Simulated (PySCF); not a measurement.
# CH8SSi2: core binding energies at several levels of theory, part 2 of 4

PySCF 2.14.0. Atoms count from 0.

### Step 5. Core holes by ΔSCF: PBE0, X2C

The job: settings as JSON, then the geometry in Å.

```
{"job": {"kind": "xps", "xc": "PBE0"}, "charge": 0, "multiplicity": 1}
C     -2.192866     0.381343     0.316449
Si    -0.445079     0.447713     0.975567
S      0.862708     0.707044    -0.722092
Si     2.740770     0.864267     0.307396
H     -2.443572     1.318077    -0.203469
H     -2.309828    -0.451991    -0.392242
H     -2.906919     0.239006     1.142479
H     -0.085433    -0.809970     1.700484
H     -0.264378     1.589703     1.924706
H      3.022181    -0.366854     1.105873
H      2.753315     2.039816     1.229356
H      3.783202     1.034099    -0.743633
```

Level: delta-SCF UKS PBE0, pcX-2 on the ionised atom, pcseg-1 elsewhere, spin-free X2C.

What it wrote:

```text
ground state, core basis on atom 0 (C), 139 functions
  cycle   1  E = -1021.72923197  |g| = 3.53e-01
  cycle   2  E = -1021.71751291  |g| = 4.01e-01
  cycle   3  E = -1021.76483172  |g| = 2.21e-02
  cycle   4  E = -1021.76499992  |g| = 8.13e-03
  cycle   5  E = -1021.76502325  |g| = 2.08e-03
  cycle   6  E = -1021.76502469  |g| = 3.65e-04
  E(ground) = -1021.76463345 Eh
hole in C 1s of atom 0
  cycle   1  E = -1010.54545829  |g| = 1.51e+00
  cycle   2  E = -1010.23480142  |g| = 1.55e+00
  cycle   3  E = -1011.08367526  |g| = 2.34e-01
  cycle   4  E = -1011.10587658  |g| = 5.15e-02
  cycle   5  E = -1011.10742076  |g| = 1.83e-02
  cycle   6  E = -1011.10765353  |g| = 3.31e-03
  cycle   7  E = -1011.10766398  |g| = 1.60e-03
  cycle   8  E = -1011.10766682  |g| = 5.83e-04
  cycle   9  E = -1011.10766767  |g| = 2.09e-04
  E(ion) = -1011.10743149 Eh   <S^2> = 0.7627   hole on atom = 1.000   binding energy = 289.997 eV
ground state, core basis on atom 1 (Si), 150 functions
  cycle   1  E = -1021.83263101  |g| = 2.08e-01
  cycle   2  E = -1021.83266962  |g| = 2.92e-02
  cycle   3  E = -1021.83267798  |g| = 2.32e-02
  cycle   4  E = -1021.83279864  |g| = 2.90e-03
  cycle   5  E = -1021.83280000  |g| = 3.01e-04
  E(ground) = -1021.83274445 Eh
hole in Si 1s of atom 1
  cycle   1  E = -952.95629925  |g| = 4.39e+00
  cycle   2  E = -953.18626814  |g| = 1.99e+00
  cycle   3  E = -953.71663288  |g| = 7.14e-01
  cycle   4  E = -953.99571308  |g| = 2.62e-01
  cycle   5  E = -954.04108957  |g| = 5.18e-02
  cycle   6  E = -954.04274699  |g| = 1.86e-02
  cycle   7  E = -954.04298033  |g| = 3.54e-03
  cycle   8  E = -954.04298614  |g| = 6.11e-04
  cycle   9  E = -954.04298727  |g| = 2.86e-04
  E(ion) = -954.04289479 Eh   <S^2> = 0.7520   hole on atom = 1.000   binding energy = 1844.656 eV
hole in Si 2p of atom 1
  cycle   1  E = -1017.56737373  |g| = 1.23e+00
  cycle   2  E = -1017.47087108  |g| = 1.06e+00
  cycle   3  E = -1017.85778532  |g| = 2.58e-01
  cycle   4  E = -1017.90092473  |g| = 7.07e-02
  cycle   5  E = -1017.90410983  |g| = 2.24e-02
  cycle   6  E = -1017.90446134  |g| = 3.68e-03
  cycle   7  E = -1017.90446914  |g| = 8.46e-04
  cycle   8  E = -1017.90447056  |g| = 3.60e-04
  E(ion) = -1017.90437144 Eh   <S^2> = 0.7537   hole on atom = 1.002   binding energy = 106.896 eV
  2p3/2 = 106.647 eV   2p1/2 = 107.265 eV
ground state, core basis on atom 2 (S), 150 functions
  cycle   1  E = -1021.90002384  |g| = 2.76e-01
  cycle   2  E = -1021.90011868  |g| = 2.77e-02
  cycle   3  E = -1021.90013918  |g| = 1.90e-02
  cycle   4  E = -1021.90021652  |g| = 3.02e-03
  cycle   5  E = -1021.90021838  |g| = 6.79e-04
  cycle   6  E = -1021.90021806  |g| = 4.08e-05
  E(ground) = -1021.90026267 Eh
hole in S 1s of atom 2
  cycle   1  E = -929.77817826  |g| = 5.13e+00
  cycle   2  E = -930.27642200  |g| = 2.03e+00
  cycle   3  E = -930.77480706  |g| = 6.69e-01
  cycle   4  E = -930.97494929  |g| = 1.99e-01
  cycle   5  E = -930.99736949  |g| = 2.71e-02
  cycle   6  E = -930.99768712  |g| = 1.14e-02
  cycle   7  E = -930.99775191  |g| = 2.04e-03
  cycle   8  E = -930.99775468  |g| = 3.62e-04
  E(ion) = -930.99760147 Eh   <S^2> = 0.7516   hole on atom = 1.000   binding energy = 2473.587 eV
hole in S 2p of atom 2
  cycle   1  E = -1015.26654953  |g| = 1.52e+00
  cycle   2  E = -1015.30940843  |g| = 1.13e+00
  cycle   3  E = -1015.69567781  |g| = 1.50e-01
  cycle   4  E = -1015.70824522  |g| = 6.00e-02
  cycle   5  E = -1015.71025640  |g| = 1.54e-02
  cycle   6  E = -1015.71038325  |g| = 1.50e-03
  cycle   7  E = -1015.71038571  |g| = 7.26e-04
  cycle   8  E = -1015.71038479  |g| = 1.23e-04
  E(ion) = -1015.71024391 Eh   <S^2> = 0.7523   hole on atom = 1.001   binding energy = 168.439 eV
  2p3/2 = 168.115 eV   2p1/2 = 169.336 eV
ground state, core basis on atom 3 (Si), 150 functions
  cycle   1  E = -1021.83090952  |g| = 2.08e-01
  cycle   2  E = -1021.83095206  |g| = 2.89e-02
  cycle   3  E = -1021.83094410  |g| = 2.34e-02
  cycle   4  E = -1021.83108814  |g| = 3.65e-03
  cycle   5  E = -1021.83109078  |g| = 2.87e-04
  E(ground) = -1021.83094508 Eh
hole in Si 1s of atom 3
  cycle   1  E = -952.95206771  |g| = 4.38e+00
  cycle   2  E = -953.23324465  |g| = 1.96e+00
  cycle   3  E = -953.74128491  |g| = 6.77e-01
  cycle   4  E = -953.98390898  |g| = 2.72e-01
  cycle   5  E = -954.03396574  |g| = 5.21e-02
  cycle   6  E = -954.03564184  |g| = 1.58e-02
  cycle   7  E = -954.03581242  |g| = 3.31e-03
  cycle   8  E = -954.03581706  |g| = 6.86e-04
  cycle   9  E = -954.03581911  |g| = 2.92e-04
  E(ion) = -954.03558804 Eh   <S^2> = 0.7520   hole on atom = 1.000   binding energy = 1844.806 eV
hole in Si 2p of atom 3
  cycle   1  E = -1017.56297009  |g| = 1.22e+00
  cycle   2  E = -1017.50618630  |g| = 1.01e+00
  cycle   3  E = -1017.85047022  |g| = 2.55e-01
  cycle   4  E = -1017.89297008  |g| = 7.32e-02
  cycle   5  E = -1017.89648022  |g| = 1.92e-02
  cycle   6  E = -1017.89673090  |g| = 3.34e-03
  cycle   7  E = -1017.89673752  |g| = 8.45e-04
  cycle   8  E = -1017.89673873  |g| = 3.93e-04
  E(ion) = -1017.89649919 Eh   <S^2> = 0.7537   hole on atom = 1.002   binding energy = 107.062 eV
  2p3/2 = 106.819 eV   2p1/2 = 107.436 eV
```

It took 60 s on 1 thread of Arm Neoverse N1, shared host; peak memory 0.64 GiB.

The holes in one table. −ε is the ground-state orbital energy:

```csv
hole,stands for,environment,ΔSCF (eV; 2p as the shell's mean),−ε (eV),⟨S²⟩
C1s on C0,C0,methyl carbon bonded to Si,290.00,278.3,0.763
Si1s on Si1,Si1,"silicon bonded to C, S, 2 H",1844.66,1807.2,0.752
Si2p on Si1,Si1,"silicon bonded to C, S, 2 H",106.85,100.0,0.754
S1s on S2,S2,sulfur bonded to 2 Si,2473.59,2429.5,0.752
S2p on S2,S2,sulfur bonded to 2 Si,168.52,161.2,0.752
Si1s on Si3,Si3,"silicon bonded to S, 3 H",1844.81,1807.3,0.752
Si2p on Si3,Si3,"silicon bonded to S, 3 H",107.02,100.1,0.754
```

With the spin-orbit splitting: Si1 2p3/2 106.65, 2p1/2 107.27 eV; S2 2p3/2 168.11, 2p1/2 169.34 eV; Si3 2p3/2 106.82, 2p1/2 107.44 eV. The table gives each 2p level as the mean over the whole 2p shell (two parts 2p3/2, one part 2p1/2), which differs a little from the single hole in the log.

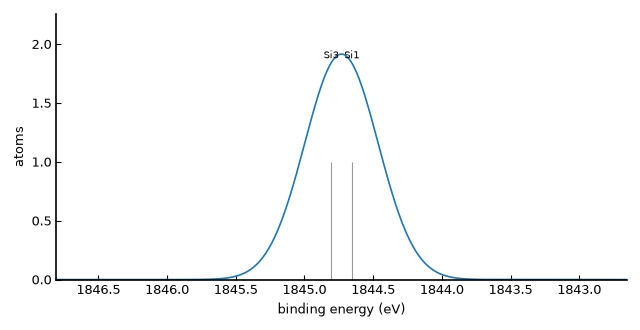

The Si1s photoelectron lines, weighted by the number of atoms. Lines are broadened to a width of 0.60 eV (Gaussian).

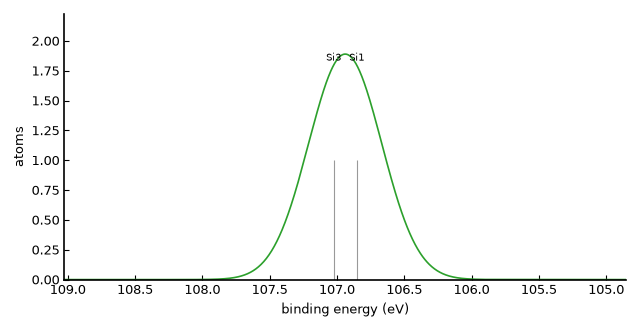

The Si2p photoelectron lines, weighted by the number of atoms. Lines are broadened to a width of 0.60 eV (Gaussian).

### Step 6. Core holes by ΔSCF: PBE, X2C

Settings changed since step 5:

```diff
@@ -1,2 +1,2 @@
-{"job": {"kind": "xps", "xc": "PBE0"}, "charge": 0, "multiplicity": 1}
+{"job": {"kind": "xps", "xc": "PBE"}, "charge": 0, "multiplicity": 1}
 C     -2.192866     0.381343     0.316449
```

Method: delta-SCF UKS PBE, pcX-2 on the ionised atom, pcseg-1 elsewhere, spin-free X2C.

What it wrote:

```text
ground state, core basis on atom 0 (C), 139 functions
  cycle   1  E = -1021.60389258  |g| = 4.76e-01
  cycle   2  E = -1021.50430988  |g| = 7.41e-01
  cycle   3  E = -1021.66595777  |g| = 5.96e-02
  cycle   4  E = -1021.66726935  |g| = 2.40e-02
  cycle   5  E = -1021.66747608  |g| = 7.16e-03
  cycle   6  E = -1021.66749079  |g| = 1.63e-03
  cycle   7  E = -1021.66749040  |g| = 4.97e-04
  E(ground) = -1021.66696800 Eh
hole in C 1s of atom 0
  cycle   1  E = -1010.45884566  |g| = 1.52e+00
  cycle   2  E = -1008.83868246  |g| = 2.23e+00
  cycle   3  E = -1010.91337613  |g| = 4.12e-01
  cycle   4  E = -1010.95315720  |g| = 3.10e-01
  cycle   5  E = -1011.01818735  |g| = 8.83e-02
  cycle   6  E = -1011.02302503  |g| = 1.81e-02
  cycle   7  E = -1011.02325235  |g| = 5.13e-03
  cycle   8  E = -1011.02327112  |g| = 1.38e-03
  cycle   9  E = -1011.02327396  |g| = 7.30e-04
  cycle  10  E = -1011.02327413  |g| = 1.89e-04
  E(ion) = -1011.02297288 Eh   <S^2> = 0.7604   hole on atom = 1.000   binding energy = 289.638 eV
ground state, core basis on atom 1 (Si), 150 functions
  cycle   1  E = -1021.73538410  |g| = 2.67e-01
  cycle   2  E = -1021.73529380  |g| = 4.75e-02
  cycle   3  E = -1021.73504479  |g| = 4.83e-02
  cycle   4  E = -1021.73561170  |g| = 8.79e-03
  cycle   5  E = -1021.73563696  |g| = 1.36e-03
  cycle   6  E = -1021.73563932  |g| = 2.73e-04
  E(ground) = -1021.73556591 Eh
hole in Si 1s of atom 1
  cycle   1  E = -952.89340358  |g| = 4.42e+00
  cycle   2  E = -952.20967753  |g| = 2.58e+00
  cycle   3  E = -952.99242789  |g| = 1.16e+00
  cycle   4  E = -953.80656601  |g| = 5.15e-01
  cycle   5  E = -953.96838743  |g| = 1.68e-01
  cycle   6  E = -953.98452503  |g| = 8.00e-02
  cycle   7  E = -953.98901821  |g| = 1.80e-02
  cycle   8  E = -953.98921581  |g| = 3.07e-03
  cycle   9  E = -953.98922080  |g| = 1.29e-03
  cycle  10  E = -953.98922179  |g| = 3.23e-04
  E(ion) = -953.98910753 Eh   <S^2> = 0.7515   hole on atom = 1.000   binding energy = 1843.475 eV
hole in Si 2p of atom 1
  cycle   1  E = -1017.48006019  |g| = 1.24e+00
  cycle   2  E = -1016.84689051  |g| = 1.50e+00
  cycle   3  E = -1017.67873705  |g| = 4.34e-01
  cycle   4  E = -1017.80030772  |g| = 1.66e-01
  cycle   5  E = -1017.81664570  |g| = 7.05e-02
  cycle   6  E = -1017.82021478  |g| = 1.35e-02
  cycle   7  E = -1017.82032537  |g| = 2.79e-03
  cycle   8  E = -1017.82032948  |g| = 1.03e-03
  cycle   9  E = -1017.82032818  |g| = 3.03e-04
  E(ion) = -1017.82020546 Eh   <S^2> = 0.7522   hole on atom = 1.002   binding energy = 106.542 eV
  2p3/2 = 106.281 eV   2p1/2 = 106.908 eV
ground state, core basis on atom 2 (S), 150 functions
  cycle   1  E = -1021.80279518  |g| = 3.53e-01
  cycle   2  E = -1021.80277897  |g| = 4.68e-02
  cycle   3  E = -1021.80259453  |g| = 4.56e-02
  cycle   4  E = -1021.80313592  |g| = 8.16e-03
  cycle   5  E = -1021.80315219  |g| = 2.51e-03
  cycle   6  E = -1021.80315430  |g| = 2.32e-04
  E(ground) = -1021.80318772 Eh
hole in S 1s of atom 2
  cycle   1  E = -929.72129747  |g| = 5.18e+00
  cycle   2  E = -929.68794553  |g| = 2.48e+00
  cycle   3  E = -930.03937507  |g| = 1.24e+00
  cycle   4  E = -930.85707231  |g| = 3.83e-01
  cycle   5  E = -930.94435434  |g| = 9.60e-02
  cycle   6  E = -930.94858434  |g| = 4.26e-02
  cycle   7  E = -930.94957172  |g| = 6.89e-03
  cycle   8  E = -930.94959803  |g| = 1.67e-03
  cycle   9  E = -930.94960072  |g| = 4.19e-04
  E(ion) = -930.94939744 Eh   <S^2> = 0.7512   hole on atom = 1.000   binding energy = 2472.258 eV
hole in S 2p of atom 2
  cycle   1  E = -1015.18109066  |g| = 1.53e+00
  cycle   2  E = -1014.85464857  |g| = 1.47e+00
  cycle   3  E = -1015.56320451  |g| = 3.01e-01
  cycle   4  E = -1015.61639963  |g| = 1.33e-01
  cycle   5  E = -1015.62648552  |g| = 4.82e-02
  cycle   6  E = -1015.62776537  |g| = 4.61e-03
  cycle   7  E = -1015.62777596  |g| = 1.97e-03
  cycle   8  E = -1015.62777873  |g| = 3.87e-04
  E(ion) = -1015.62758732 Eh   <S^2> = 0.7514   hole on atom = 1.001   binding energy = 168.047 eV
  2p3/2 = 167.739 eV   2p1/2 = 168.973 eV
ground state, core basis on atom 3 (Si), 150 functions
  cycle   1  E = -1021.73372785  |g| = 2.67e-01
  cycle   2  E = -1021.73366399  |g| = 4.53e-02
  cycle   3  E = -1021.73340666  |g| = 4.59e-02
  cycle   4  E = -1021.73393084  |g| = 1.07e-02
  cycle   5  E = -1021.73397291  |g| = 1.38e-03
  cycle   6  E = -1021.73397396  |g| = 3.03e-04
  E(ground) = -1021.73378447 Eh
hole in Si 1s of atom 3
  cycle   1  E = -952.88924518  |g| = 4.42e+00
  cycle   2  E = -952.06956153  |g| = 2.61e+00
  cycle   3  E = -952.89597542  |g| = 1.20e+00
  cycle   4  E = -953.79213729  |g| = 5.31e-01
  cycle   5  E = -953.96200547  |g| = 1.74e-01
  cycle   6  E = -953.97900139  |g| = 6.63e-02
  cycle   7  E = -953.98195876  |g| = 2.11e-02
  cycle   8  E = -953.98222942  |g| = 5.14e-03
  cycle   9  E = -953.98224646  |g| = 1.33e-03
  cycle  10  E = -953.98224719  |g| = 4.30e-04
  E(ion) = -953.98195035 Eh   <S^2> = 0.7515   hole on atom = 1.000   binding energy = 1843.621 eV
hole in Si 2p of atom 3
  cycle   1  E = -1017.47573057  |g| = 1.23e+00
  cycle   2  E = -1016.81655447  |g| = 1.49e+00
  cycle   3  E = -1017.65114837  |g| = 4.62e-01
  cycle   4  E = -1017.79136868  |g| = 1.77e-01
  cycle   5  E = -1017.80982763  |g| = 6.32e-02
  cycle   6  E = -1017.81259990  |g| = 1.53e-02
  cycle   7  E = -1017.81274996  |g| = 3.82e-03
  cycle   8  E = -1017.81275708  |g| = 1.81e-03
  cycle   9  E = -1017.81275916  |g| = 3.48e-04
  E(ion) = -1017.81245118 Eh   <S^2> = 0.7522   hole on atom = 1.002   binding energy = 106.705 eV
  2p3/2 = 106.451 eV   2p1/2 = 107.076 eV
```

It took 32 s on 1 thread of Arm Neoverse N1, shared host; peak memory 0.5 GiB.

Binding energies by hole, beside the orbital energy of the ground state; the difference holds orbital relaxation and, for a density functional, its self-interaction error:

```csv
hole,stands for,environment,ΔSCF (eV; 2p as the shell's mean),−ε (eV),⟨S²⟩
C1s on C0,C0,methyl carbon bonded to Si,289.64,269.1,0.760
Si1s on Si1,Si1,"silicon bonded to C, S, 2 H",1843.48,1784.0,0.752
Si2p on Si1,Si1,"silicon bonded to C, S, 2 H",106.49,94.5,0.752
S1s on S2,S2,sulfur bonded to 2 Si,2472.26,2402.6,0.751
S2p on S2,S2,sulfur bonded to 2 Si,168.15,154.5,0.751
Si1s on Si3,Si3,"silicon bonded to S, 3 H",1843.62,1784.0,0.752
Si2p on Si3,Si3,"silicon bonded to S, 3 H",106.66,94.6,0.752
```

With the spin-orbit splitting: Si1 2p3/2 106.28, 2p1/2 106.91 eV; S2 2p3/2 167.74, 2p1/2 168.97 eV; Si3 2p3/2 106.45, 2p1/2 107.08 eV. The table gives each 2p level as the mean over the whole 2p shell (two parts 2p3/2, one part 2p1/2), which differs a little from the single hole in the log.

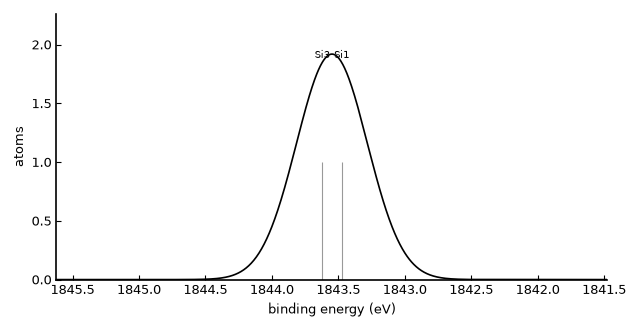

The Si1s photoelectron lines, weighted by the number of atoms. Lines are broadened to a width of 0.60 eV (Gaussian).

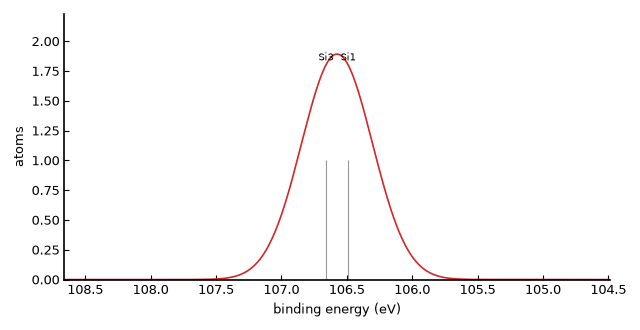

The Si2p photoelectron lines, weighted by the number of atoms. Lines are broadened to a width of 0.60 eV (Gaussian).

### Step 7. X-ray photoelectron lines: HF, X2C

Settings changed since step 6:

```diff
@@ -1,2 +1,2 @@
-{"job": {"kind": "xps", "xc": "PBE"}, "charge": 0, "multiplicity": 1}
+{"job": {"kind": "xps", "xc": "HF"}, "charge": 0, "multiplicity": 1}
 C     -2.192866     0.381343     0.316449
```

Method: delta-SCF UKS HF, pcX-2 on the ionised atom, pcseg-1 elsewhere, spin-free X2C.

What it wrote:

```text
ground state, core basis on atom 0 (C), 139 functions
  cycle   1  E = -1019.94598920  |g| = 3.56e-01
  cycle   2  E = -1019.99756626  |g| = 1.13e-01
  cycle   3  E = -1020.00287293  |g| = 3.66e-02
  cycle   4  E = -1020.00355392  |g| = 5.20e-03
  cycle   5  E = -1020.00357240  |g| = 1.71e-03
  cycle   6  E = -1020.00357461  |g| = 4.50e-04
  E(ground) = -1020.00357461 Eh
hole in C 1s of atom 0
  cycle   1  E = -1008.77687928  |g| = 1.49e+00
  cycle   2  E = -1009.14409018  |g| = 7.53e-01
  cycle   3  E = -1009.33122834  |g| = 9.63e-02
  cycle   4  E = -1009.33520914  |g| = 1.97e-02
  cycle   5  E = -1009.33578734  |g| = 1.18e-02
  cycle   6  E = -1009.33610202  |g| = 4.68e-03
  cycle   7  E = -1009.33615182  |g| = 1.50e-03
  cycle   8  E = -1009.33615621  |g| = 3.74e-04
  E(ion) = -1009.33615621 Eh   <S^2> = 0.7835   hole on atom = 1.000   binding energy = 290.275 eV
ground state, core basis on atom 1 (Si), 150 functions
  cycle   1  E = -1020.07338224  |g| = 7.27e-02
  cycle   2  E = -1020.07358488  |g| = 7.78e-03
  cycle   3  E = -1020.07359707  |g| = 2.35e-03
  cycle   4  E = -1020.07359883  |g| = 6.56e-04
  cycle   5  E = -1020.07359906  |g| = 1.37e-04
  E(ground) = -1020.07359906 Eh
hole in Si 1s of atom 1
  cycle   1  E = -951.10875330  |g| = 4.32e+00
  cycle   2  E = -952.03088385  |g| = 1.04e+00
  cycle   3  E = -952.16073647  |g| = 1.27e-01
  cycle   4  E = -952.16794006  |g| = 3.47e-02
  cycle   5  E = -952.16871037  |g| = 6.47e-03
  cycle   6  E = -952.16878555  |g| = 2.76e-03
  cycle   7  E = -952.16880432  |g| = 1.48e-03
  cycle   8  E = -952.16881061  |g| = 7.82e-04
  cycle   9  E = -952.16881275  |g| = 3.23e-04
  E(ion) = -952.16881275 Eh   <S^2> = 0.7553   hole on atom = 1.000   binding energy = 1847.783 eV
hole in Si 2p of atom 1
  cycle   1  E = -1015.82186331  |g| = 1.21e+00
  cycle   2  E = -1016.09722356  |g| = 4.43e-01
  cycle   3  E = -1016.14895368  |g| = 4.99e-02
  cycle   4  E = -1016.15061833  |g| = 1.82e-02
  cycle   5  E = -1016.15096598  |g| = 7.17e-03
  cycle   6  E = -1016.15110166  |g| = 3.68e-03
  cycle   7  E = -1016.15114590  |g| = 1.88e-03
  cycle   8  E = -1016.15115924  |g| = 7.52e-04
  cycle   9  E = -1016.15116116  |g| = 2.46e-04
  E(ion) = -1016.15116116 Eh   <S^2> = 0.7664   hole on atom = 1.002   binding energy = 106.735 eV
  2p3/2 = 106.522 eV   2p1/2 = 107.117 eV
ground state, core basis on atom 2 (S), 150 functions
  cycle   1  E = -1020.13987256  |g| = 9.79e-02
  cycle   2  E = -1020.14007278  |g| = 7.77e-03
  cycle   3  E = -1020.14008286  |g| = 2.03e-03
  cycle   4  E = -1020.14008420  |g| = 6.52e-04
  cycle   5  E = -1020.14008450  |g| = 1.96e-04
  E(ground) = -1020.14008450 Eh
hole in S 1s of atom 2
  cycle   1  E = -927.91570733  |g| = 5.05e+00
  cycle   2  E = -928.95973039  |g| = 1.15e+00
  cycle   3  E = -929.10358982  |g| = 1.25e-01
  cycle   4  E = -929.10776860  |g| = 1.98e-02
  cycle   5  E = -929.10792833  |g| = 3.72e-03
  cycle   6  E = -929.10794392  |g| = 1.64e-03
  cycle   7  E = -929.10794795  |g| = 7.66e-04
  cycle   8  E = -929.10794923  |g| = 2.46e-04
  E(ion) = -929.10794923 Eh   <S^2> = 0.7536   hole on atom = 1.000   binding energy = 2477.111 eV
hole in S 2p of atom 2
  cycle   1  E = -1013.52060046  |g| = 1.49e+00
  cycle   2  E = -1013.89252855  |g| = 5.56e-01
  cycle   3  E = -1013.95440205  |g| = 2.70e-02
  cycle   4  E = -1013.95485472  |g| = 8.95e-03
  cycle   5  E = -1013.95492442  |g| = 3.61e-03
  cycle   6  E = -1013.95494159  |g| = 1.34e-03
  cycle   7  E = -1013.95494424  |g| = 4.43e-04
  E(ion) = -1013.95494424 Eh   <S^2> = 0.7577   hole on atom = 1.001   binding energy = 168.306 eV
  2p3/2 = 167.926 eV   2p1/2 = 169.110 eV
ground state, core basis on atom 3 (Si), 150 functions
  cycle   1  E = -1020.07145575  |g| = 7.26e-02
  cycle   2  E = -1020.07164817  |g| = 7.62e-03
  cycle   3  E = -1020.07166183  |g| = 2.33e-03
  cycle   4  E = -1020.07166395  |g| = 7.40e-04
  cycle   5  E = -1020.07166436  |g| = 1.69e-04
  E(ground) = -1020.07166436 Eh
hole in Si 1s of atom 3
  cycle   1  E = -951.10284955  |g| = 4.32e+00
  cycle   2  E = -952.03489437  |g| = 1.03e+00
  cycle   3  E = -952.15321508  |g| = 1.13e-01
  cycle   4  E = -952.15858658  |g| = 3.13e-02
  cycle   5  E = -952.15922364  |g| = 6.38e-03
  cycle   6  E = -952.15929725  |g| = 2.92e-03
  cycle   7  E = -952.15931848  |g| = 1.56e-03
  cycle   8  E = -952.15932566  |g| = 7.90e-04
  cycle   9  E = -952.15932789  |g| = 3.35e-04
  E(ion) = -952.15932789 Eh   <S^2> = 0.7555   hole on atom = 1.000   binding energy = 1847.989 eV
hole in Si 2p of atom 3
  cycle   1  E = -1015.81625934  |g| = 1.20e+00
  cycle   2  E = -1016.09731081  |g| = 4.24e-01
  cycle   3  E = -1016.13990895  |g| = 4.50e-02
  cycle   4  E = -1016.14125297  |g| = 1.76e-02
  cycle   5  E = -1016.14157037  |g| = 7.16e-03
  cycle   6  E = -1016.14170454  |g| = 3.71e-03
  cycle   7  E = -1016.14174894  |g| = 1.85e-03
  cycle   8  E = -1016.14176184  |g| = 7.59e-04
  cycle   9  E = -1016.14176386  |g| = 2.47e-04
  E(ion) = -1016.14176386 Eh   <S^2> = 0.7661   hole on atom = 1.002   binding energy = 106.938 eV
  2p3/2 = 106.728 eV   2p1/2 = 107.322 eV
```

It took 36 s on 1 thread of Arm Neoverse N1, shared host; peak memory 0.5 GiB.

Binding energies by hole, beside the orbital energy of the ground state; the difference holds orbital relaxation and, for a density functional, its self-interaction error:

```csv
hole,stands for,environment,ΔSCF (eV; 2p as the shell's mean),−ε (eV),⟨S²⟩
C1s on C0,C0,methyl carbon bonded to Si,290.28,305.5,0.783
Si1s on Si1,Si1,"silicon bonded to C, S, 2 H",1847.78,1876.6,0.755
Si2p on Si1,Si1,"silicon bonded to C, S, 2 H",106.72,115.7,0.766
S1s on S2,S2,sulfur bonded to 2 Si,2477.11,2509.6,0.754
S2p on S2,S2,sulfur bonded to 2 Si,168.32,180.1,0.758
Si1s on Si3,Si3,"silicon bonded to S, 3 H",1847.99,1876.7,0.755
Si2p on Si3,Si3,"silicon bonded to S, 3 H",106.93,115.8,0.766
```

With the spin-orbit splitting: Si1 2p3/2 106.52, 2p1/2 107.12 eV; S2 2p3/2 167.93, 2p1/2 169.11 eV; Si3 2p3/2 106.73, 2p1/2 107.32 eV. The table gives each 2p level as the mean over the whole 2p shell (two parts 2p3/2, one part 2p1/2), which differs a little from the single hole in the log.

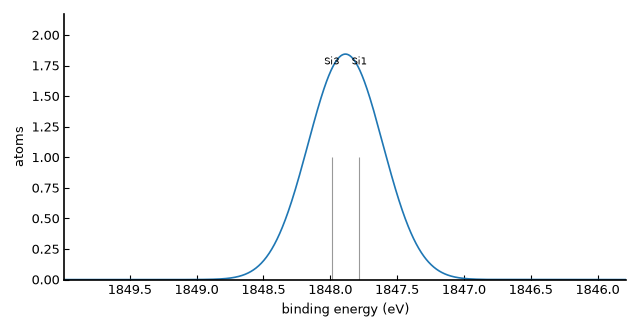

The Si1s photoelectron lines, weighted by the number of atoms. Lines are broadened to a width of 0.60 eV (Gaussian).

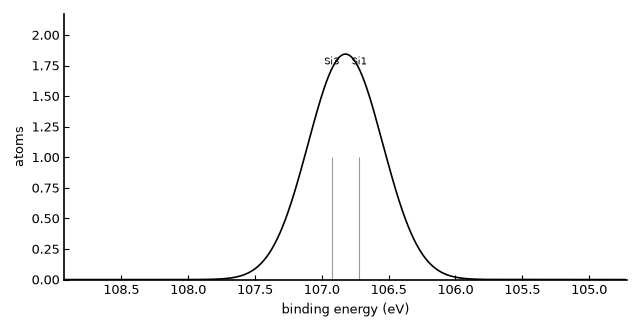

The Si2p photoelectron lines, weighted by the number of atoms. Lines are broadened to a width of 0.60 eV (Gaussian).

[end of part 2 of 4]
